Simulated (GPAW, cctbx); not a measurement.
# GaP: does the functional change the density? PBE, LDA and revPBE

GaP in the cubic space group F4̄3m, with a = 5.541 Å. The same cell was run with PBE, LDA and revPBE in GPAW, and the bars show how far three structure factors of the conventional cell lie from those by PBE. The geometry is the one relaxed with PBE. Core electrons are frozen as in free atoms.

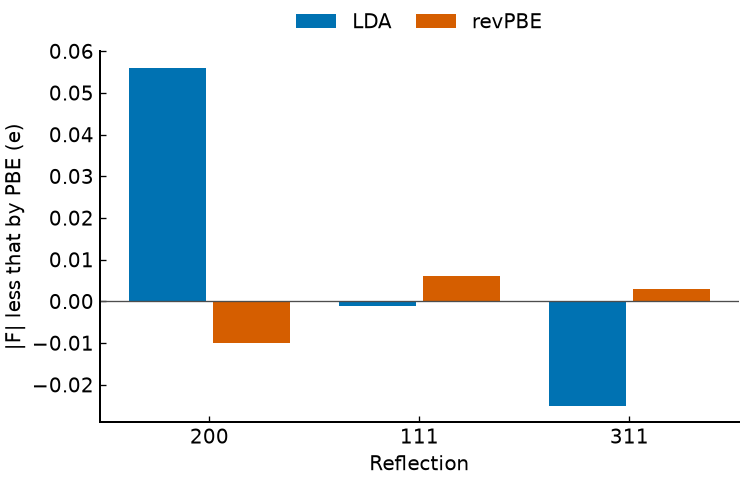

| functional | F(200) (e) | F(111) (e) | F(311) (e) |
| --- | --- | --- | --- |
| PBE | 58.768 | 116.136 | 91.860 |
| LDA | 58.824 | 116.135 | 91.835 |
| revPBE | 58.758 | 116.142 | 91.863 |

The largest difference is 0.056 e, by LDA on 200. For comparison, bonding itself changes |F| of 200 by −0.470 e with PBE, so the choice of functional is a small correction to it.

Unless a measurement is named, the values are calculated.

Measured cost of the runs behind these results (GaP), on shared hosts:

| program | run | level | atoms | k-mesh | cutoff | hardware | runs | wall time |
| --- | --- | --- | --- | --- | --- | --- | --- | --- |
| GPAW | SCF and density | PBE | 2 | 6×6×6 | 450 eV | 4 MPI ranks of Intel Xeon Platinum 8488C (Sapphire Rapids) | 1 | 4.3 s |
| cctbx | structure factors | – | – | – | – | 1 thread of Intel Xeon Platinum 8488C (Sapphire Rapids) | 3 | 0.22 to 0.25 s each |
| GPAW | SCF and density | LDA | 2 | 6×6×6 | 450 eV | 4 MPI ranks of Intel Xeon Platinum 8488C (Sapphire Rapids) | 1 | 4.2 s |
| GPAW | SCF and density | revPBE | 2 | 6×6×6 | 450 eV | 4 MPI ranks of Intel Xeon Platinum 8488C (Sapphire Rapids) | 1 | 4.3 s |

Each time is that of one step. Some steps read the files of earlier runs, which need not all be listed here.
